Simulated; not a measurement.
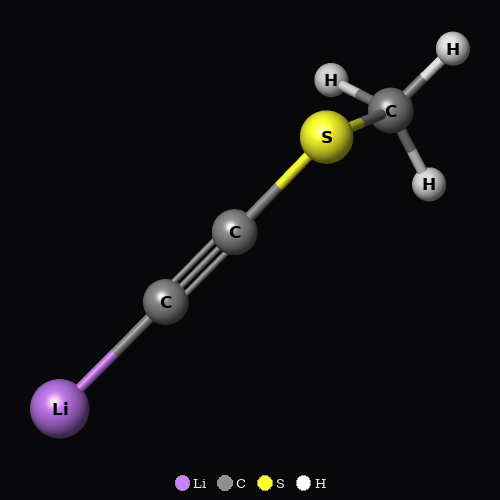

The computed structure is the end point of a PBE0-D4/def2-TZVP optimisation. No frequency run is at hand to confirm it as a minimum. Level of theory: RKS PBE0-D4/def2-TZVPP.

> What is the HOMO energy (Kohn–Sham orbital)?

−5.07 eV.

> What is the LUMO energy (Kohn–Sham orbital)?

−1.07 eV.

> What is the dispersion correction?

−13.9 kJ/mol.

The PBE0-D4/def2-TZVPP run behind this (8 atoms in its input) took 4 s (wall time) on 2 threads of Intel Xeon Platinum 8259CL. The host was shared, and the program was a development build.
